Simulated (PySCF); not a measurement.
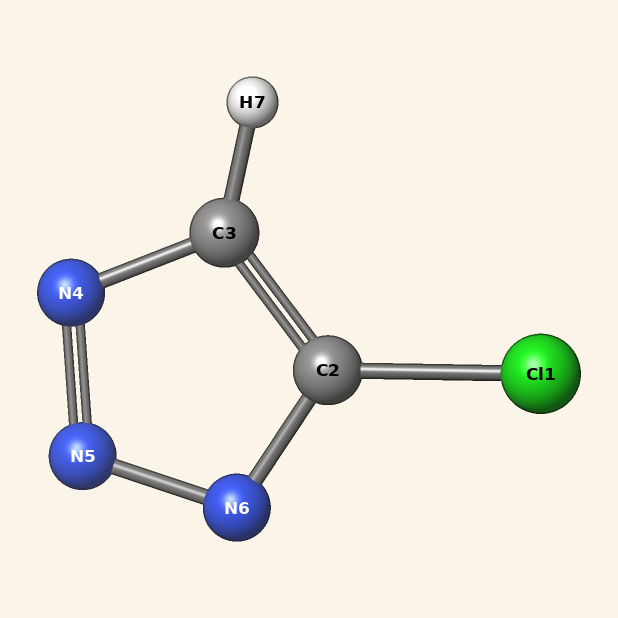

State: charge −1, singlet. The computed structure is the end point of a GFN2-xTB optimisation. No frequency run is at hand to confirm it as a minimum. Properties computed with B3LYP/pcJ-1 indirect spin-spin coupling, non-relativistic, gas phase (PySCF 2.14.0). Isotopes: 13C, 1H, 15N.

Give the spin–spin coupling constants of these pairs, with the number of bonds between them: C2/N6, C2/C3, C3/H7, N4/N5, N5/N6, C2/N4, C2/H7, C2/N5, C3/N6, C3/N5, N4/H7, N4/N6, N5/H7.

| pair | bonds apart | J (Hz) |
| --- | --- | --- |
| C2, N6 | 1 | 10.3 |
| C2, C3 | 1 | 81.9 |
| C3, H7 | 1 | 187.2 |
| N4, N5 | 1 | −19.8 |
| N5, N6 | 1 | −21.8 |
| C2, N4 | 2 | −3.1 |
| C2, H7 | 2 | 14.2 |
| C2, N5 | 2 | 4.3 |
| C3, N6 | 2 | −3.9 |
| C3, N5 | 2 | 1.9 |
| N4, H7 | 2 | −11.9 |
| N4, N6 | 2 | 0.5 |
| N5, H7 | 3 | −2.9 |

Time and hardware: the B3LYP/pcJ-1 indirect spin-spin coupling run behind this (7 atoms in its input) took 41 s (wall time) on one thread (processor not recorded).
